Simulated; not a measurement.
**C$_{2}$H$_{5}$NSi: density, localisation and related maps**

The calculation's input:

```
crystal:
  periodic: [false, false, false]
  atoms:
    - { symbol: C, position_ang: [-1.28541, 0.7413, -0.58751] }
    - { symbol: Si, position_ang: [0.19264, -0.43855, -0.66125] }
    - { symbol: C, position_ang: [1.20259, -0.58861, 0.79213] }
    - { symbol: "N", position_ang: [2.00632, 0.01135, 1.51308] }
    - { symbol: H, position_ang: [-1.75691, 0.72453, 0.39001] }
    - { symbol: H, position_ang: [-2.03597, 0.46891, -1.32455] }
    - { symbol: H, position_ang: [-0.97826, 1.76422, -0.79364] }
    - { symbol: H, position_ang: [0.92966, -0.29171, -1.91143] }
    - { symbol: H, position_ang: [2.38318, -0.47762, 2.32363] }
basis:
  gaussian: { orbitals: "6-31G" }
hamiltonian:
  xc: b3lyp
relax:
  f_tol: 0.015
  max_steps: 40
output:
  orbitals: {}
```

Launched as:

```sh
dft run input.yaml --threads 1 --pin off --max-ram 2048MiB --backend cpu --events-out ev --progress --plain --runs-dir out
```

The fields are those of the relaxed geometry.

Computed with an electronic-structure code, RKS B3LYP/6-31G.

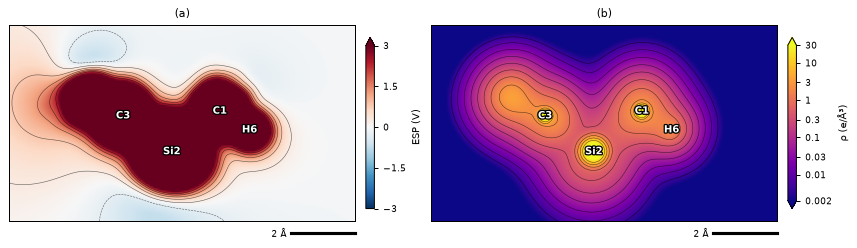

Figure 1. (a) electrostatic potential; (b) total electron density on the plane of atoms Si2, C1 and H6.

> What do the fields say about this system?

- The section cuts through C, Si and H sites.
- C–Si (1.88 Å): ρ is about 0.7 e/Å³ halfway.
- C–Si (1.96 Å): the density is about 0.73 e/Å³ at the midpoint.
- C–H (1.10 Å): ρ at the midpoint is about 1.8 e/Å³.
- In this plane, outside the dense part of the molecule, the potential is most negative (−0.7 V) near H8, which lies off the plane.

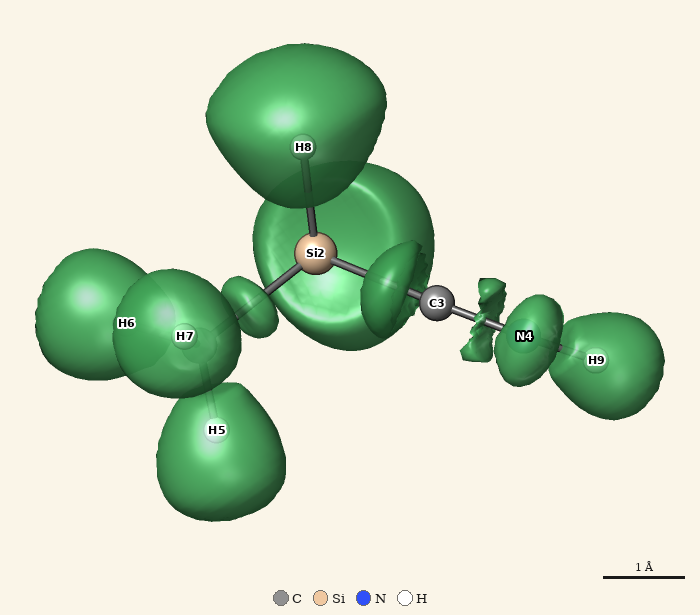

Figure 2. Isosurface of the ELF at 0.85 (green), seen across its widest extent. Only the valence region is drawn (cores and ρ < 0.01 e/Å³ removed).

> Identify the bonds, lone pairs and shells in this picture.

The surface consists of one region between bonded C–N atoms (shared pairs), two regions between bonded C–Si atoms (shared pairs), five regions around hydrogen nuclei, one lobe on N, pointing away from the bonds (lone pairs) and one lobe on Si, pointing away from the bonds (lone pairs). Along the contacts the grid gives the following. C–N (1.20 Å): the ELF peaks at about 0.90 between the atoms; a short, multiple covalent bond. C–Si (1.88 Å): the ELF peaks at about 0.95 between the atoms (a shared electron pair).

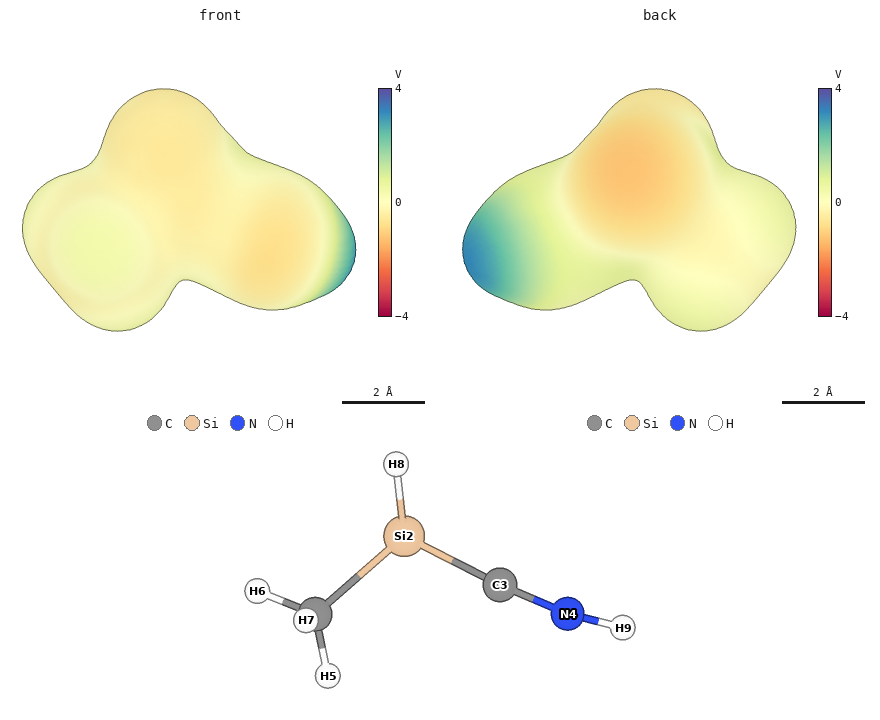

Figure 3. The electrostatic potential painted on the density surface at 0.002 e/bohr³, seen from the front and from behind; the colour scale runs from red (negative) to blue (positive). The bare structure is drawn below in the same view.

> Where is the surface potential most negative and most positive?

The most negative region (about −1.2 V) lies over H8, the most positive (about +3.1 V) over H9.

The B3LYP/6-31G relaxation behind this (9 atoms in its input) took 41 s of wall time on one thread of Arm Neoverse V1, with a peak memory of 0.12 GiB. The host was shared, and the program was a development build.
